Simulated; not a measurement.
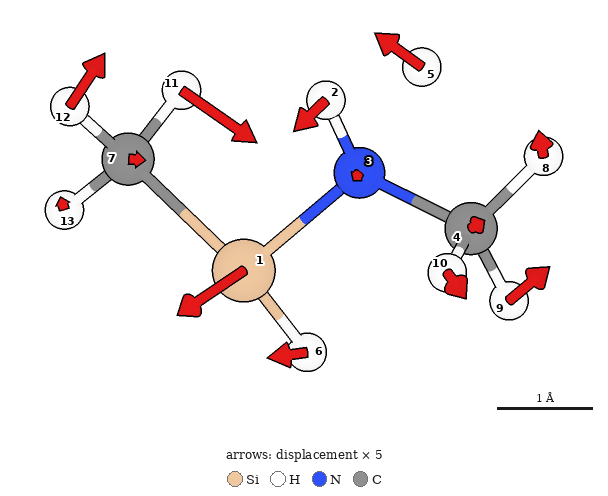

A constrained relaxation of C$_{2}$H$_{9}$NSi. The starting structure is drawn; red arrows show the displacements, 5 times their true length. The two geometries are superimposed by the best rigid fit.

The picture is a ball-and-stick view, seen at a tilt.

The reaction that was planned forms H2–H5 and breaks Si1–H2, N3–H5 (atoms numbered from 1 in input order).

Method: RKS PBE0-D4/def2-SVP. Settings: held fixed: the distance between atoms 2 (H) and 5 (H), the distance between atoms 1 (Si) and 2 (H), the distance between atoms 3 (N) and 5 (H), counting from 1; force threshold 0.04 eV/Å; at most 150 steps.

What did the optimiser do to the structure, and how much energy did it gain?

The energy falls by 5.06 kcal/mol in 6 geometry steps. The largest force component left free by the constraints goes from 2 to 0.035 eV/Å. Si1 moves most after the best rigid fit: 0.21 Å. By element the largest moves are Si 0.21 Å, H 0.20 Å, C 0.04 Å, N 0.02 Å. Near-neighbour distances that change, for instance: Si1–N3 1.730 → 1.824 Å, Si1–H6 1.466 → 1.516 Å, C7–H11 1.091 → 1.109 Å, N3–C4 1.450 → 1.466 Å. Among the angles between lasting bonds that change: H6–Si1–C7 111.1° → 103.9°, Si1–N3–H2 114.8° → 107.7°, N3–Si1–H6 106.7° → 99.9°. The run took 8.5 s on 4 threads of Arm Neoverse V2, on a shared host.
